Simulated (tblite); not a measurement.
# C5H9NOSi2: frequency calculation

System: C5H9NOSi2, SMILES O[SiH2][SiH2]c1ccncc1.
Method: GFN2-xTB harmonic vibrations, gas phase (tblite 0.8.0).

It belongs to a series of runs on one base structure; here: H replaced by OH.

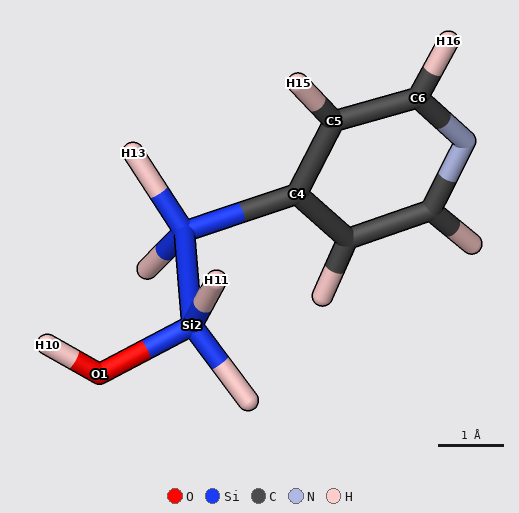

Fig. 1: The structure as given in the input (stick view, seen at a tilt; atoms are numbered from 1 in the order of the input).

### Summary

- outcome: converged
- total energy: −700.8917 eV
- zero-point energy: 76.4510 kcal/mol
- hardware: 1 CPU thread, shared host
- wall time: 0.81 s
- peak memory: 0.18 GiB

### Input
```
{"job": {"kind": "ir", "xc": "GFN2-xTB", "basis": "xTB"}, "charge": 0, "multiplicity": 1}
O      4.111238    -0.139113    -0.334685
Si     2.609732     0.371128     0.040536
Si     1.093299    -1.365229    -0.134129
C     -0.662645    -0.677762    -0.042769
C     -1.323467    -0.509035     1.170362
C     -2.597596     0.032626     1.184300
N     -3.240330     0.409278     0.091237
C     -2.621340     0.254560    -1.067521
C     -1.347865    -0.275867    -1.185853
H      4.580538    -0.803651     0.159483
H      2.626847     0.953942     1.391981
H      2.456986     1.439056    -0.942461
H      1.197945    -2.373686     0.938283
H      1.164937    -2.133800    -1.387863
H     -0.847920    -0.802938     2.094634
H     -3.136653     0.174321     2.112823
H     -3.179466     0.571412    -1.940103
H     -0.893000    -0.383685    -2.159913
```

The first line tells a small driver script what to run in tblite; the rest is the geometry in Å.

Command:
```bash
OMP_NUM_THREADS=1 python <driver script> task.json out
```

### Output
```
mode    cm-1     km/mol
  1      10.2      0.53
  2      21.5      1.79
  3      50.4      0.78
  4     158.2      3.33
  5     175.3      0.56
  6     200.8      0.47
  7     242.4    127.94
  8     313.5      0.00
  9     355.8     45.02
 10     384.3      5.88
 11     442.0     16.96
 12     461.6      4.25
 13     474.6      0.56
 14     581.5     14.94
 15     612.0     29.46
 16     629.7      0.38
 17     659.7    563.22
 18     697.1      3.14
 19     707.0    164.38
 20     743.1     16.71
 21     768.9    152.57
 22     778.1    228.01
 23     786.7    326.77
 24     817.7     64.24
 25     885.3    203.83
 26     889.1      0.11
 27     914.2      0.44
 28     922.5      0.01
 29    1004.6     14.22
 30    1105.0      2.99
 31    1122.8      0.44
 32    1157.6     15.75
 33    1212.4      1.65
 34    1265.2      1.33
 35    1280.5      2.97
 36    1365.6     17.63
 37    1459.4     22.92
 38    1542.0      3.45
 39    1580.6     75.63
 40    2147.5    208.84
 41    2163.7    232.71
 42    2185.5    458.70
 43    2281.9    260.26
 44    3043.7     43.45
 45    3046.1     40.81
 46    3069.9     35.90
 47    3072.1     52.21
 48    3688.8     18.04
```

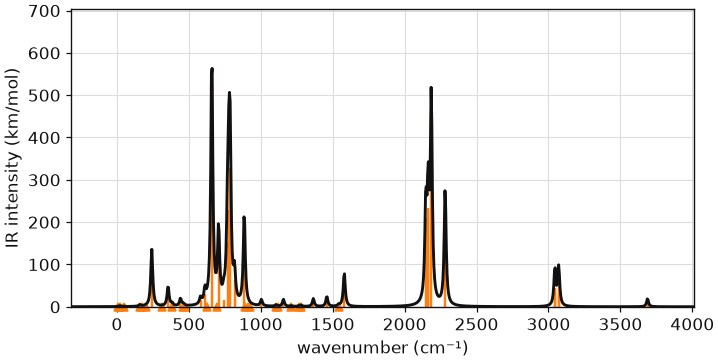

Fig. 2: Harmonic infrared spectrum, unscaled: sticks (degenerate modes added up, dark ones marked on the axis) with a Lorentzian envelope of 16 cm⁻¹ full width, scaled to the tallest stick. 48 modes from 10 to 3689 cm⁻¹, none imaginary. The strongest line is at 660 cm⁻¹ (563 km/mol).

Hardware: one thread of Arm Neoverse V1. The machine was shared with other jobs.
